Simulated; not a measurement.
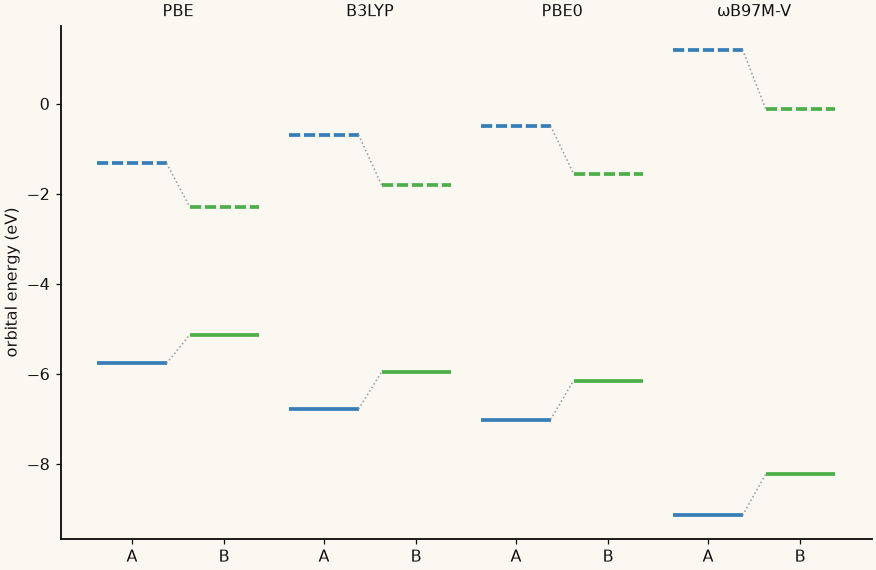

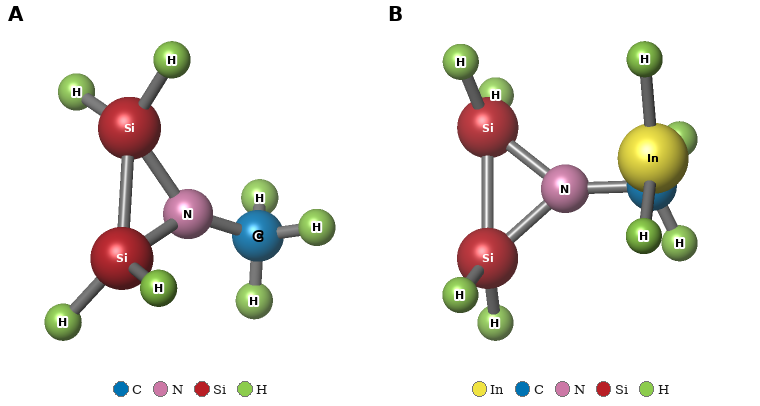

One change: A, CH₇NSi₂ (SMILES CN1[SiH2][SiH2]1), becomes B, CH₈InNSi₂ (SMILES [InH2][CH2]N1[SiH2][SiH2]1). H on C is replaced by InH₂. HOMO (solid) and LUMO (dashed) computed in def2-TZVPP at PBE0-D4/def2-TZVP geometries, both minima by their frequencies, gas phase. Empty levels above zero depend strongly on the basis.

What does the change do to HOMO and LUMO?

Answer. PBE: the HOMO rises by 0.63 eV, the LUMO falls by 0.97 eV, and the separation goes from 4.45 to 2.85 eV. B3LYP: the HOMO rises by 0.83 eV, the LUMO falls by 1.11 eV, and the separation goes from 6.09 to 4.15 eV. PBE0: the HOMO rises by 0.87 eV, the LUMO falls by 1.06 eV, and the separation goes from 6.52 to 4.59 eV. ωB97M-V: the HOMO rises by 0.91 eV, the LUMO falls by 1.31 eV, and the separation goes from 10.34 to 8.12 eV.

Do the functionals agree on the effect?

Answer. They agree on the direction for both levels; the HOMO shift lies between 0.63 and 0.91 eV and the LUMO shift between −1.31 and −0.97 eV, while the separations themselves differ by up to 5.9 eV between functionals.

Known limits of this run: core potentials past krypton; spin-orbit coupling is left out, and with In it can shift these values; one conformer of each flexible molecule.
